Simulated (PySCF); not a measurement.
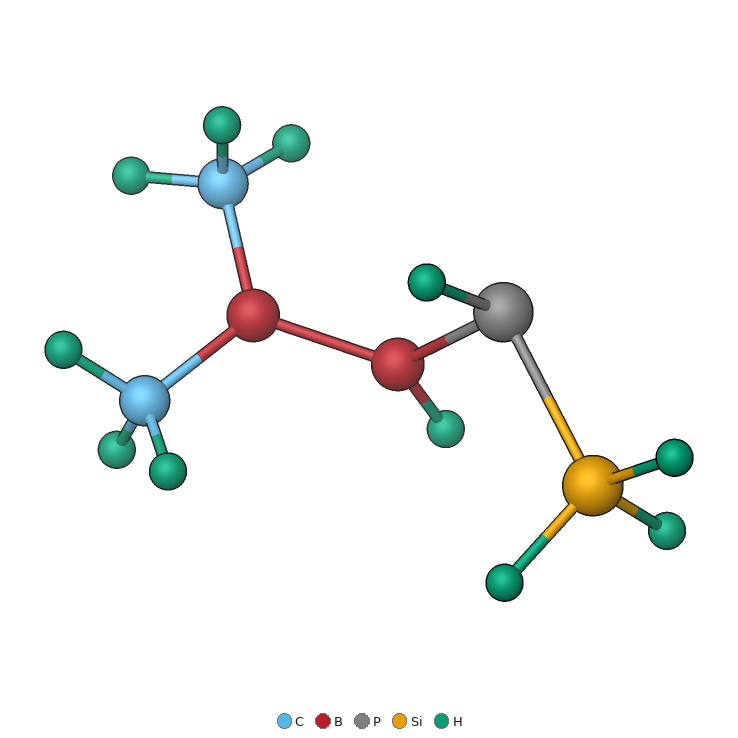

The geometry was computed by an optimisation with PBE0-D3(BJ)/def2-SVP. No frequency run is at hand to confirm it as a minimum.

Give the structural formula.

SMILES: CB(C)BP[SiH3]

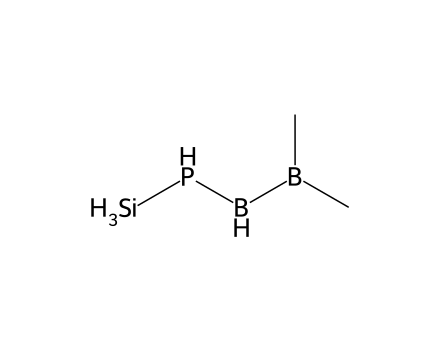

Cost: the PBE0-D3(BJ)/def2-SVP geometry optimisation behind this (17 atoms in its input) took 1.7 min of wall time on one thread (processor not recorded).
